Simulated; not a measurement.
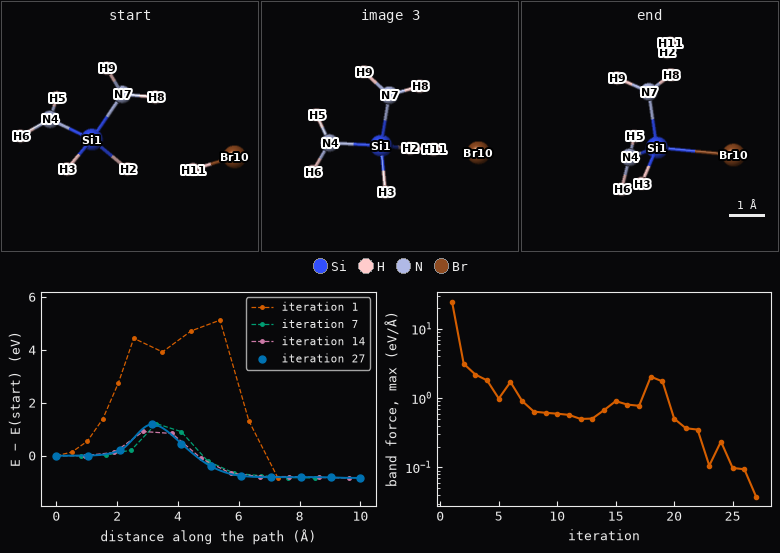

NEB run on SiN2H7Br. Images are numbered from 0 (start) to 10 (end). The plot follows the band through its iterations. Style: ball-and-stick. Shown at a tilt.

The calculation used RKS BHLYP-D4/def2-SVP. Run with 9 movable images; climbing image; force threshold 0.05 eV/Å; iteration limit 60; starting path through a guess of the saddle point.

Did the band converge, and can the barrier be trusted?

Answer. The result is final at these settings. The band converged in 27 iterations. The largest component of the band force went from 25 to 0.038 eV/Å. The climbing image converged on the top of the path. Its vibrational analysis gives one imaginary mode (486i cm⁻¹), as a transition state must have. The first iteration put the highest image at 5.12 eV. Forward barrier 1.18 eV, backward barrier 2.02 eV, with image 3 at the top; the reaction energy is −0.84 eV.

Cost: 7.8 min on 4 threads of Arm Neoverse V1, on a shared host, peak memory 0.3 GiB.
